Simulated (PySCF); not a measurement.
# C2H6O2S (dimethyl sulfone): levels of theory compared

Aim: a comparison of 3 runs (HF/STO-3G, HF/3-21G, SCS-MP2/6-31G*) of C2H6O2S (dimethyl sulfone). Input form: a Python script.

Program for the calculation: PySCF 2.14.0.

### Step 1. The system as given

C2H6O2S: 11 atoms, total charge 0, spin state singlet. SMILES: `CS(C)(=O)=O`. The shape is that of a PBE0-D4/def2-TZVP optimisation.

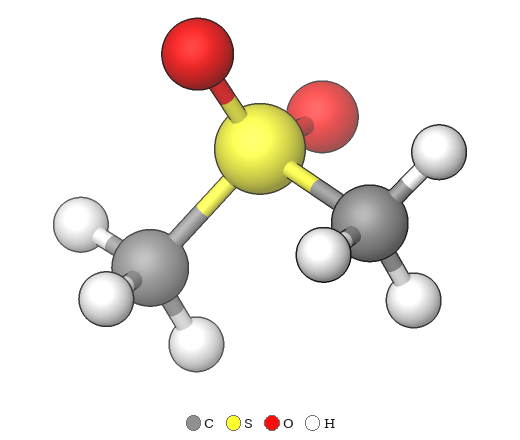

Viewed from a chosen angle; carbon grey, sulfur yellow, oxygen red, hydrogen white.

### Step 2. The energy at HF/STO-3G (run 1)

Contents of input.py:

```python
from pyscf import gto, scf

system = gto.Mole()
system.atom = '''
C     -2.636319     0.412414     0.428533
S      0.247422     0.715507    -1.242608
C      2.428393    -1.013668     0.615862
O     -0.025700    -0.566729    -3.620092
O      0.980843     3.328715    -1.176978
H     -2.442471     1.244139     2.301101
H     -3.172699    -1.572006     0.529747
H     -4.025457     1.464481    -0.671269
H      2.573127    -0.163216     2.484461
H      4.232344    -0.866326    -0.369082
H      1.840499    -2.983273     0.720326
'''
system.charge = 0
system.unit = 'bohr'
system.spin = 0
system.verbose = 4
system.basis = 'sto-3g'
system.max_memory = 1860
system.build()

hf = scf.RHF(system)
hf.conv_tol = 1e-10
hf.kernel()
if not hf.converged:
    hf = hf.newton().run(hf.mo_coeff, hf.mo_occ)

etot = hf.e_tot
print('Final energy', etot)
```

Run with:

```sh
$ OMP_NUM_THREADS=1 python input.py
```

Output:

```text
PySCF version 2.14.0

[... 65 lines left out ...]
converged SCF energy = -618.760250994906
Final energy -618.7602509949058
```

It took 0.5 s on 1 thread of Intel Xeon 6975P-C (Granite Rapids), shared host; peak memory 0.1 GiB.

### Step 3. A single-point energy at HF/3-21G (run 2)

Contents of input.py:

```python
from pyscf import gto, scf

mol = gto.Mole()
mol.atom = '''
C     -2.636319     0.412414     0.428533
S      0.247422     0.715507    -1.242608
C      2.428393    -1.013668     0.615862
O     -0.025700    -0.566729    -3.620092
O      0.980843     3.328715    -1.176978
H     -2.442471     1.244139     2.301101
H     -3.172699    -1.572006     0.529747
H     -4.025457     1.464481    -0.671269
H      2.573127    -0.163216     2.484461
H      4.232344    -0.866326    -0.369082
H      1.840499    -2.983273     0.720326
'''
mol.verbose = 4
mol.basis = '3-21g'
mol.spin = 0
mol.unit = 'bohr'
mol.max_memory = 1860
mol.build()

mf = scf.RHF(mol)
mf.conv_tol = 1e-10
mf.kernel()
if not mf.converged:
    mf = mf.newton().run(mf.mo_coeff, mf.mo_occ)

e_final = mf.e_tot
print('E = %.10f Eh' % e_final)
```

Run with:

```sh
$ OMP_NUM_THREADS=1 python input.py
```

Output:

```text
PySCF version 2.14.0

[... 67 lines left out ...]
converged SCF energy = -622.98570517515
E = -622.9857051751 Eh
```

Wall time 0.58 s (1 thread of Intel Xeon 6975P-C (Granite Rapids), shared host); peak memory 0.11 GiB.

### Step 4. The energy at SCS-MP2/6-31G(d) (spherical functions) (run 3)

Contents of job.py:

```python
# CS(C)(=O)=O
from pyscf import gto, mp

mol = gto.Mole()
mol.atom = [
    ('C', (-1.395080, 0.218240, 0.226770)),
    ('S', (0.130930, 0.378630, -0.657560)),
    ('C', (1.285050, -0.536410, 0.325900)),
    ('O', (-0.013600, -0.299900, -1.915670)),
    ('O', (0.519040, 1.761480, -0.622830)),
    ('H', (-1.292500, 0.658370, 1.217690)),
    ('H', (-1.678920, -0.831870, 0.280330)),
    ('H', (-2.130180, 0.774970, -0.355220)),
    ('H', (1.361640, -0.086370, 1.314720)),
    ('H', (2.239660, -0.458440, -0.195310)),
    ('H', (0.973950, -1.578680, 0.381180)),
]
mol.verbose = 3
mol.charge = 0
mol.spin = 0
mol.basis = '6-31g*'
mol.max_memory = 1860
mol.build()

mf = mol.RHF()
mf.conv_tol = 1e-10
mf.kernel()
if not mf.converged:
    mf = mf.newton().run(mf.mo_coeff, mf.mo_occ)

pt = mp.MP2(mf, frozen=9).run()
e_final = mf.e_tot + 1.2 * pt.e_corr_os + pt.e_corr_ss / 3
print('E(%s) = %.9f' % ('SCS-MP2', e_final))
```

Run with:

```sh
$ OMP_NUM_THREADS=1 python job.py
```

Output:

```text
converged SCF energy = -626.388173634412
E(RMP2) = -627.140080897972  E_corr = -0.751907263560221
E(SCS-RMP2) = -627.118658700084  E_corr = -0.730485065671938
E(SCS-MP2) = -627.118658700
```

It took 1.6 s on 1 thread of Intel Xeon 6975P-C (Granite Rapids), shared host; peak memory 0.2 GiB.

### Step 5. The series

| run | level | frozen core orbitals | energy (Eh) | dipole moment (D) of the reference | HOMO energy (eV) | LUMO energy (eV) | wall time |
| --- | --- | --- | --- | --- | --- | --- | --- |
| 1 | HF/STO-3G | – | -618.760251 | 4.28 | -7.31 | 10.83 | 0.5 s |
| 2 | HF/3-21G | – | -622.985705 | 5.61 | -11.48 | 6.12 | 0.58 s |
| 3 | SCS-MP2/6-31G* (spherical functions) | 9 | -627.118659 | 5.08 | -11.97 | 5.45 | 1.6 s |

### Step 6. Results

| quantity | value |
| --- | --- |
| run 3: total energy | -627.11866 Eh |
| run 3: dipole moment (Hartree–Fock density) | 5.08 D |
| run 3: HOMO energy (Hartree–Fock orbitals) | -11.97 eV |
| run 3: LUMO energy (Hartree–Fock orbitals) | 5.45 eV |
| run 3: HOMO–LUMO gap (Hartree–Fock orbitals) | 17.42 eV |
| run 3: correlation energy (9 core orbitals frozen) | -730.5 mEh |

All runs together took 2.7 s, the longest 1.6 s.
